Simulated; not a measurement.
# Scatterers in a Ir chain started as a strip of triangles, part 2 of 6

Wanted: T(E), conductance and thermopower of the chain with each of a few defects.

DFT PBE, plane waves, PAW; relaxation of a chain's period (the session's first sound run).

So far. Step 2 (The relaxed wire): The cell's length comes to 2.438 Å with an absolute moment of 1.30 μB a cell.

### Step 3. The perfect wire

This step: DFT PBE, plane waves, PAW; channels and complex bands of a perfect chain.

At the relaxed period the Bloch states of the perfect chain are found at each energy: those that move forward count the open channels, and those that decay describe how a disturbance dies away inside the wire itself. An energy step of 0.035 eV is under the 0.039 eV that the program asks for its thermal average at 300 K.

input.yaml reads:

```yaml
crystal:
  lattice:
    - [9.0, 0.0, 0.0]
    - [0.0, 7.5, 0.0]
    - [0.0, 0.0, 2.4377243418]
  atoms:
    - { symbol: Ir, position: [0.375548242, 0.5, 0.0], spin: 0.5 }
    - { symbol: Ir, position: [0.624451758, 0.5, 0.5], spin: 0.5 }
magnetization:
  spin_polarized: true
kpoints:
  mp_grid: { grid: [1, 1, 33] }
scf:
  occupations: { method: fermi_dirac, width: 0.05 }
hamiltonian:
  xc: pbe
output:
  transmission:
    e_range: [-2, 2]
    de: 0.035
    kmesh: [1, 1]
    reduced_basis: true
    leads: [[0, 0]]
```

Run with:

```sh
$ dft run input.yaml --threads 4 --pin off --max-ram 8192MiB --backend cpu --events-out ev --progress --plain --runs-dir out
```

Numbers of over 12 decimals in the logs are rounded to 6 here.

Output:

```text
[...]
Crystal: 2 atoms, lattice volume = 164.546 Å³
Basis set: ecut = 420 eV, 3191 PW (Γ)
Bands: 22, of which v1, the nominal top of the filled ones, is band 17 counted from 1 (16 counted from 0)
Symmetry: 8 space group operations
[...]
k-points: 17 of 33
[...]
Starting moments: Σ|m| = 1 μB on 2 of 2 sites
[...]
SCF iter   1: F=—  HF=-23864.241804 eV  |F-HF|=—  |Δ(HF+E_count)|=         —  Δρ=1.32e-2 (↑1.32e-2 ↓1.24e-2)  dr2=1.67e0  dr2_m=2.60e-2  M=0.695 μB ∫|m|=0.696 μB  β_m=0.30  ethr=3.10e-3  ⟨swp⟩=6.4  Hψ=3461  notcnv=0
[...]
SCF iter  12: F=-23864.712020 eV  HF=-23864.712020 eV  |F-HF|=1.60e-10  |Δ(HF+E_count)|=   2.76e-9  Δρ=3.63e-7 (↑3.63e-7 ↓2.53e-7)  dr2=7.60e-11  dr2_m=1.21e-10  M=1.411 μB ∫|m|=1.420 μB  ethr=3.09e-12  ⟨swp⟩=3.2  Hψ=1782  notcnv=0
SCF 1 converged in 12 iterations: F = -23864.712020 eV  dr2 = 7.60e-11
[...]
transmission: 6 of 36 steps passed
transmission: 9 of 36 steps passed
[...]
transmission: 36 of 36 steps passed
SCF converged after 12 iterations
Magnetization: 1.4108 μB (17.7054 up, 16.2946 down)
Absolute magnetization: 1.4198 μB (∫|ρ↑−ρ↓|, with the PAW one-centre terms)
[...]
Per-site moments (μB) at R_I (Å): [(0.540550, 1.005561), (0.540550, 1.005561)]
Free energy (F): -23864.712020 eV
[...]
Internal energy: -23864.673943 eV  (E = F + TS)
E sigma→0 (E₀):  -23864.692981 eV
Entropy (-TS):   -0.038077 eV (-19.038 meV/atom)
Fermi energy:    -0.178611 eV
[...]
--- Band table (eV; the first three rows and the last of 34) ---
  k-point 0 ↑: bands = [... 13 lower, -1.4444, -1.0720, -0.9486, -0.6596, 0.5679, 1.0392, 1.7094, 1.9764, ... 1 higher]
  k-point 1 ↑: bands = [... 13 lower, -1.4350, -1.1798, -1.0802, -0.4466, 0.5141, 0.8670, 1.3933, 2.1361, ... 1 higher]
  k-point 2 ↑: bands = [... 13 lower, -1.5344, -1.4001, -1.1088, -0.1513, 0.3665, 0.5102, 0.9462, 2.4585, ... 1 higher]
  k-point 16 ↓: bands = [... 13 lower, -0.2683, -0.2268, -0.1395, 0.3797, 0.4676, 4.6668, 4.9919, 8.5448, ... 1 higher]
--- Transmission ---
  basis      : 595 plane waves across, 3 finite elements along
  points     : 1, standing for a mesh of 1 x 1
  filling    : by the input's occupations and mesh, since the crystals that have channels conduct as metals do. If one of these is a semiconductor, that mesh has misplaced its level
  energies   : 115 from -2.000000 to 1.990000 eV about the Fermi level, 0.035000 eV apart; the leads are filled to 0.000000 eV, and channels, transmission and decay are at -0.005000 eV
  crystal 0  : Ir2, at the sites [0, 0], period 2.4377 Å: whole cells are its period
    offset         : up to 0.0000 Å between an atom of the period and one for which it stands
    filled         : 3.6 meV under the level at which it is neutral
    channels       : 7.000000e0 up, 9.000000e0 down
    conductance    : 9.1558e14 S/m² at 300 K; may be off by some 0.0 % by where its bands' edges are placed, 0.0 % from the distance to neutral
```

It took 31 s on 4 threads of Intel Xeon 6975P-C (Granite Rapids), shared host; peak memory 0.73 GiB.

The column dr2 measures how far the density is from self-consistency, as an energy; F and HF (Harris–Foulkes) agree once it is small.

This step gave:

| Property | Result |
| --- | --- |
| energy at zero smearing | -23864.6930 eV |
| total moment | 1.411 μB |
| absolute moment | 1.420 μB |
| channels at the energy nearest the Fermi level, spin up | 7 |
| channels at the energy nearest the Fermi level, spin down | 9 |
| conductance of the lead as this run defines it | 7.976 G₀ |
| band gap | 0 eV |

Table of open channels of the lead by energy, zero at the Fermi level:

| energy (eV) | spin up | spin down |
| --- | --- | --- |
| -2.000 | 5 | 4 |
| -1.790 | 5 | 5 |
| -1.615 | 7 | 5 |
| -1.405 | 7 | 5 |
| -1.195 | 8 | 5 |
| -0.985 | 8 | 7 |
| -0.810 | 7 | 7 |
| -0.600 | 8 | 8 |
| -0.390 | 9 | 7 |
| -0.215 | 7 | 8 |
| -0.005 | 7 | 9 |
| 0.205 | 7 | 7 |
| 0.415 | 5 | 7 |
| 0.590 | 5 | 7 |
| 0.800 | 4 | 5 |
| 1.010 | 4 | 5 |
| 1.185 | 4 | 4 |
| 1.395 | 3 | 4 |
| 1.605 | 3 | 3 |
| 1.815 | 3 | 3 |

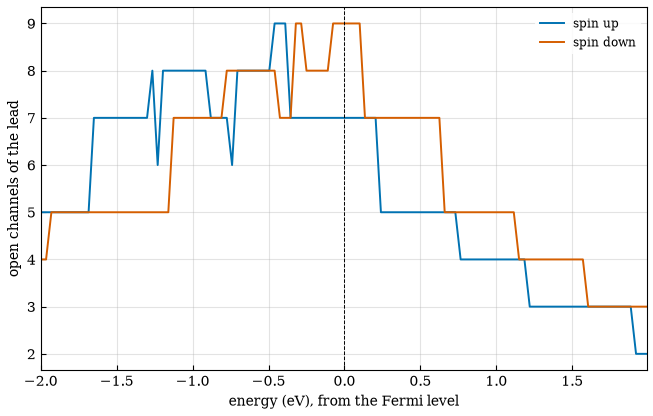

Open channels of the lead against energy.

Spin up; the slowest values at each energy, most degenerate partners merged, listed up to 1.5 1/Å. Table of Im kz of the slowest decaying states by energy, zero at the Fermi level:

| energy (eV) | decay 1 (Å⁻¹) | decay 2 (Å⁻¹) | decay 3 (Å⁻¹) | decay 4 (Å⁻¹) |
| --- | --- | --- | --- | --- |
| -2.0000 | 0.190 | 0.323 | 0.615 | 1.00 |
| -1.7550 | 0.111 | 0.295 | 0.513 | 0.940 |
| -1.5100 | 0.256 | 0.373 | 0.864 | 1.14 |
| -1.2650 | 0.206 | 0.768 | 1.10 | 1.22 |
| -0.9850 | 0.136 | 0.601 | 1.06 | 1.19 |
| -0.7400 | 0.0203 | 0.0308 | 0.352 | 1.03 |
| -0.4950 | 0.0145 | 0.346 | 0.994 | 1.13 |
| -0.2500 | 0.226 | 0.280 | 0.960 | 1.11 |
| -0.0050 | 0.372 | 0.464 | 0.927 | 1.08 |
| 0.2400 | 0.0254 | 0.463 | 0.569 | 0.895 |
| 0.4850 | 0.168 | 0.530 | 0.642 | 0.866 |
| 0.7650 | 0.0454 | 0.240 | 0.590 | 0.704 |
| 1.0100 | 0.163 | 0.287 | 0.633 | 0.747 |
| 1.2550 | 0.0330 | 0.217 | 0.326 | 0.669 |
| 1.5000 | 0.0779 | 0.254 | 0.360 | 0.700 |
| 1.7450 | 0.0849 | 0.282 | 0.391 | 0.727 |

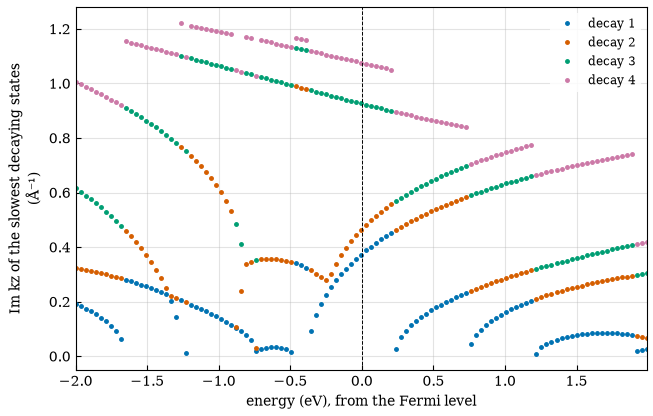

Im kz of the slowest decaying states against energy.

Spin down; the slowest values at each energy, most degenerate partners merged, listed up to 1.5 1/Å. Table of Im kz of the slowest decaying states by energy, zero at the Fermi level:

| energy (eV) | decay 1 (Å⁻¹) | decay 2 (Å⁻¹) | decay 3 (Å⁻¹) | decay 4 (Å⁻¹) |
| --- | --- | --- | --- | --- |
| -2.0000 | 0.145 | 0.241 | 0.349 | 0.752 |
| -1.7550 | 0.229 | 0.334 | 0.682 | 1.08 |
| -1.5100 | 0.194 | 0.312 | 0.601 | 1.02 |
| -1.2650 | 0.121 | 0.280 | 0.499 | 0.966 |
| -0.9850 | 0.230 | 0.331 | 0.888 | 1.11 |
| -0.7400 | 0.175 | 0.806 | 1.08 | 1.17 |
| -0.4950 | 0.103 | 0.698 | 1.05 | 1.14 |
| -0.2500 | 0.0407 | 0.0848 | 0.519 | 1.01 |
| -0.0050 | 0.344 | 0.977 | 1.09 | 1.13 |
| 0.2400 | 0.205 | 0.297 | 0.944 | 1.06 |
| 0.4850 | 0.314 | 0.355 | 0.911 | 1.03 |
| 0.7650 | 0.110 | 0.457 | 0.496 | 0.877 |
| 1.0100 | 0.194 | 0.522 | 0.583 | 0.849 |
| 1.2550 | 0.119 | 0.249 | 0.573 | 0.647 |
| 1.5000 | 0.192 | 0.291 | 0.616 | 0.697 |
| 1.7450 | 0.0539 | 0.236 | 0.327 | 0.652 |

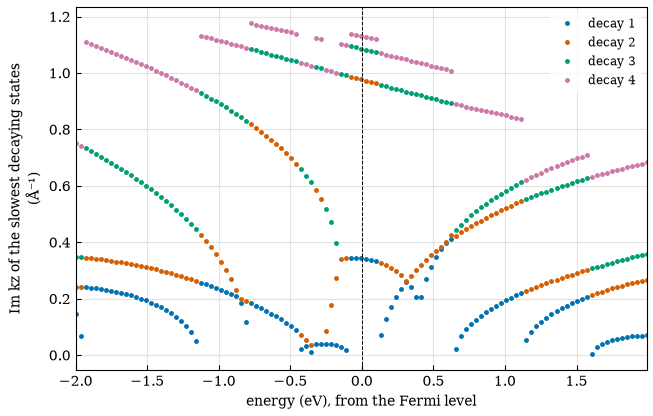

Im kz of the slowest decaying states against energy.

By hand: the program gives 9.1558 × 10^14 S/m² over the cell's cross-section of 67.50 Å² = 6.750 × 10^-19 m², so one cell conducts 6.180 × 10^-4 S. Divided by G0 = 2e²/h = 7.748 × 10^-5 S this is 7.98 G0, a resistance of 1.62 kΩ.

At the computed energy nearest the Fermi level there are 7 spin-up and 9 spin-down channels, and the thermal average gives 7.98 G₀.

[end of part 2 of 6]

[Logs are printed without paths, hosts, clocks, repeated set-up lines and the standing remarks that a program may print on its own settings, such as how far it seeks lower states.]

[Hosts, paths, dates, database ids (printed as entryN), source tags and the programs' standing remarks are cut or masked in the printed files.]
